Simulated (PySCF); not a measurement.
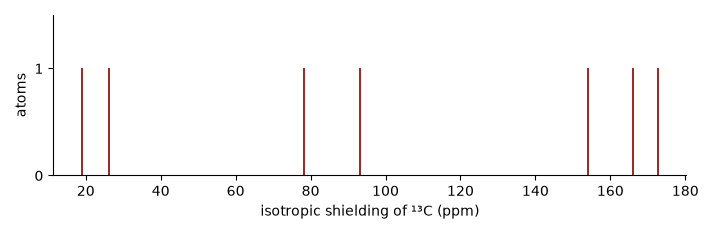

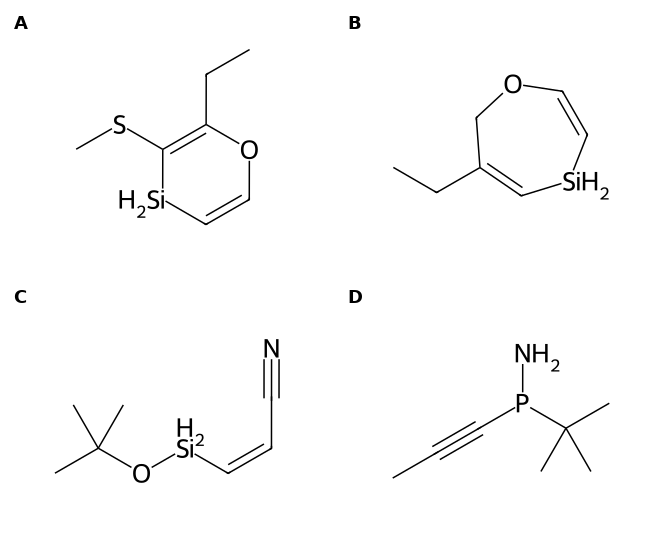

The sticks are computed shieldings of one of the molecules, for one fixed geometry (GFN2-xTB) with near-equal lines merged to their mean. Low shielding means a high chemical shift. Method: GIAO PBE0/pcSseg-1 NMR shielding, non-relativistic, gas phase (PySCF 2.14.0).

Question: Match the spectrum to a structure.

Answer: A, `CCC1=C(SC)[SiH2]C=CO1`. Its 7 C atoms give lines at 19.0, 26.3, 78.2, 93.3, 154.1, 166.0, 172.6 ppm.

The geometry is semi-empirical. Around P, Si such bond lengths and angles can be off by a tenth of an ångström or more and by several degrees, and values that hang on the shape move with them.

Time and hardware: 4 timed runs behind this (PBE0/pcSseg-1 NMR shielding) needed 36 to 52 s of wall time each, on one thread of Intel Xeon 6975P-C or Intel Xeon Platinum 8488C. Shared hosts.
